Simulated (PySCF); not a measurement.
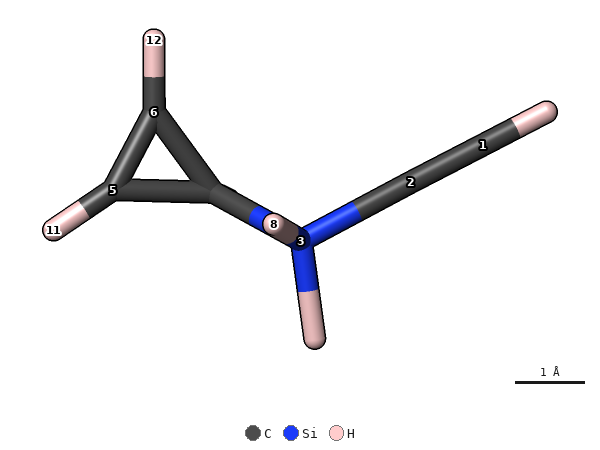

The structure (stick view, seen at a tilt; atoms are numbered from 1 in the order of the input). Bond lengths as drawn: C–C 1.20 to 1.51 Å, C–H 1.05 to 1.09 Å, C–Si 1.85 to 1.89 Å and H–Si 1.47 Å.

# Run report: C₅H₆Si, excited-state calculation

- system: C₅H₆Si
- method: TDDFT B3LYP/def2-SVPD, vertical, gas phase, core orbitals frozen in the response (PySCF 2.14.0)

The geometry comes from this level: GFN2-xTB. It belongs to a series of runs on one base structure; here: H on Si replaced by ethynyl.

## Input
```
{"job": {"kind": "uv", "xc": "B3LYP", "basis": "def2-SVPD", "nstates": 8, "ntriplets": 3}, "charge": 0, "multiplicity": 1}
C     -3.094730    -0.496054     0.495967
C     -2.066031     0.068853     0.235069
Si    -0.496810     0.967181    -0.163991
C      0.848697    -0.299851    -0.553982
C      2.310154    -0.014083    -0.282704
C      1.755199    -0.864880     0.517674
H     -3.994121    -0.993681     0.722618
H     -0.110249     1.763199     1.007649
H     -0.746578     1.819735    -1.334696
H      0.640073    -0.958622    -1.400640
H      3.154542     0.540191    -0.610610
H      1.801053    -1.532674     1.341618
```

The first line tells a small driver script what to run in PySCF; the rest is the geometry in Å.

Launched with:
```bash
OMP_NUM_THREADS=1 python <driver script> task.json out
```

## What the program printed
```
coarse grid: 10776 points
cycle   1  E = -483.1326049326  dE =  6.956e-01  |g| = 4.408e-01  |ddm| = 8.889e+00
cycle   2  E = -483.1120344048  dE =  2.057e-02  |g| = 5.135e-01  |ddm| = 2.262e+00
cycle   3  E = -483.1830609929  dE = -7.103e-02  |g| = 1.277e-01  |ddm| = 8.684e-01
cycle   4  E = -483.1865494258  dE = -3.488e-03  |g| = 5.394e-02  |ddm| = 2.017e-01
cycle   5  E = -483.1872942739  dE = -7.448e-04  |g| = 1.216e-02  |ddm| = 7.183e-02
cycle   6  E = -483.1873300855  dE = -3.581e-05  |g| = 3.716e-03  |ddm| = 2.497e-02
cycle   7  E = -483.1873337276  dE = -3.642e-06  |g| = 9.291e-04  |ddm| = 7.557e-03
final grid: 100200 points
cycle   8  E = -483.2671129544  dE = -2.602e-05  |g| = 3.721e-03  |ddm| = 8.776e-02
cycle   9  E = -483.2671095676  dE =  3.387e-06  |g| = 5.228e-03  |ddm| = 1.386e-02
cycle  10  E = -483.2671166820  dE = -7.114e-06  |g| = 1.060e-03  |ddm| = 7.312e-03
cycle  11  E = -483.2671169702  dE = -2.882e-07  |g| = 1.809e-04  |ddm| = 1.566e-03
cycle  12  E = -483.2671169780  dE = -7.808e-09  |g| = 6.918e-05  |ddm| = 3.822e-04
cycle  13  E = -483.2671169791  dE = -1.154e-09  |g| = 2.644e-05  |ddm| = 1.316e-04
cycle  14  E = -483.2671169793  dE = -1.434e-10  |g| = 1.178e-05  |ddm| = 4.300e-05
```

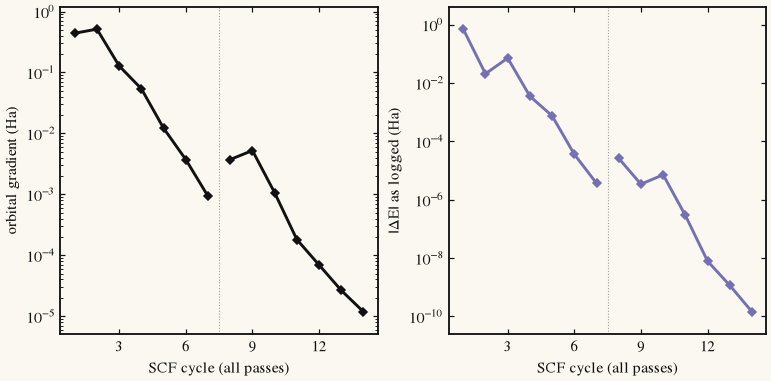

Convergence of the self-consistent field: orbital gradient and size of the energy change against the SCF cycle. The dotted line marks the change from a coarse to the final integration grid. The first 7 cycles use a coarse grid, the final grid takes over at cycle 8, and the field converges after 14 cycles in all.

```
converged SCF energy = -483.2671169793

Static polarisability (au): isotropic 80.542, principal 62.592 74.481 104.553

Singlet excitations
state   eV       nm        f      main configurations
  1   5.3402    232.2   0.01847   H->L 0.95
  2   5.8452    212.1   0.03701   H->L+1 0.79, H->L+2 0.11
  3   5.9650    207.9   0.02399   H->L+2 0.70, H->L+1 0.13, H-2->L+2 0.09
  4   6.1894    200.3   0.00174   H-1->L+1 0.57, H-1->L 0.16, H-3->L 0.09
  5   6.2416    198.6   0.00203   H-3->L 0.49, H-1->L+1 0.22, H-2->L 0.20
  6   6.3924    194.0   0.00953   H-2->L+1 0.33, H-1->L 0.31, H-1->L+2 0.16
  7   6.5072    190.5   0.00032   H-2->L+2 0.32, H-2->L 0.28, H-3->L 0.11
  8   6.5902    188.1   0.00258   H-1->L 0.37, H-1->L+2 0.17, H-2->L+1 0.15

Triplet excitations (Tamm-Dancoff, eV): 3.7219 5.0474 5.4432
```

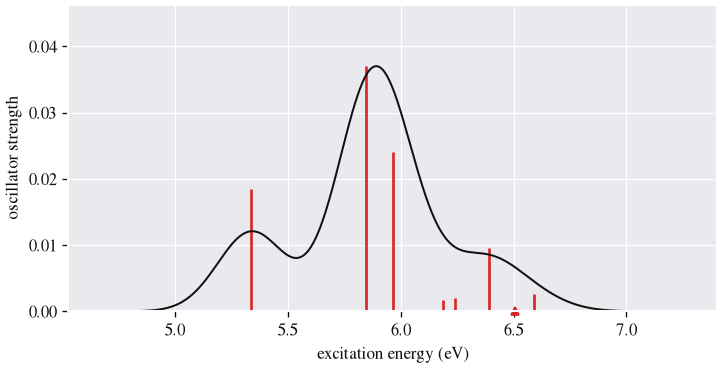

Computed excitations as sticks (degenerate states added up, dark ones marked on the axis), with a Gaussian envelope of 0.35 eV full width at half maximum, scaled to the tallest. Of the 8 states the lowest lies at 5.34 eV (f = 0.018); the strongest line is at 5.85 eV, or 212 nm (f = 0.037).

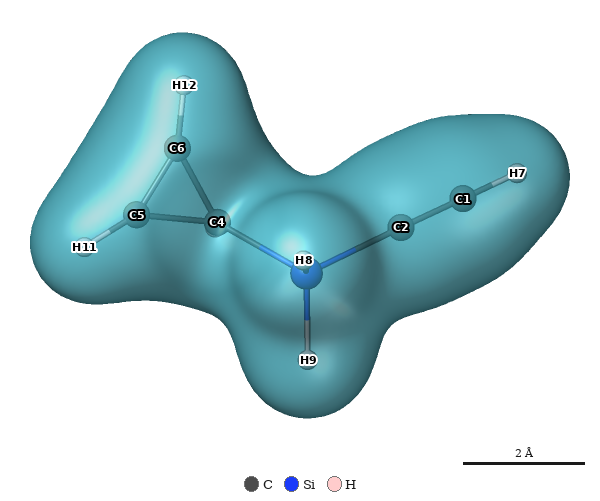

Isosurface of the total electron density at 0.05 e/Å³ (cyan), seen at a tilt. At this value the surface is in one piece. On the grid the lowest density along these lines, outside the cores, is 2.8 e/Å³ (C–C, 1.20 Å), 0.75 e/Å³ (C–Si, 1.85 Å), 2 e/Å³ (C–H, 1.05 Å) and 2.3 e/Å³ (C–C, 1.29 Å).

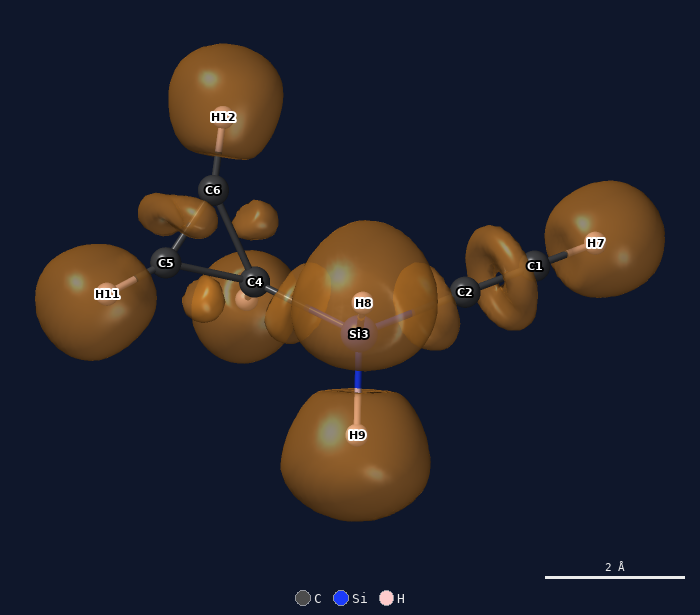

Isosurface of the electron localisation function at 0.85 (orange), seen at a tilt. Only the valence region is drawn (cores and ρ < 0.01 e/Å³ removed). The ELF exceeds this value in four regions between bonded C–C atoms (shared pairs), two regions between bonded C–Si atoms (shared pairs) and six regions around hydrogen nuclei. Values along some short contacts: C–C (1.20 Å): the ELF peaks at about 0.85 between the atoms; a double or triple bond. C–Si (1.85 Å): the ELF peaks at about 0.95 between the atoms, which marks a shared electron pair.

## Key numbers

- outcome: converged
- total energy: −483.267117 hartree
- HOMO: −6.76 eV
- LUMO: −0.69 eV
- dipole moment: 1.17 D
- mean polarisability: 80.54 a.u.
- lowest singlet excitation: 5.34 eV
- hardware: 1 CPU thread, shared host
- wall time: 24 s
- peak memory: 0.7 GiB

Hardware used: one thread of Arm Neoverse V2. The machine was shared with other jobs.
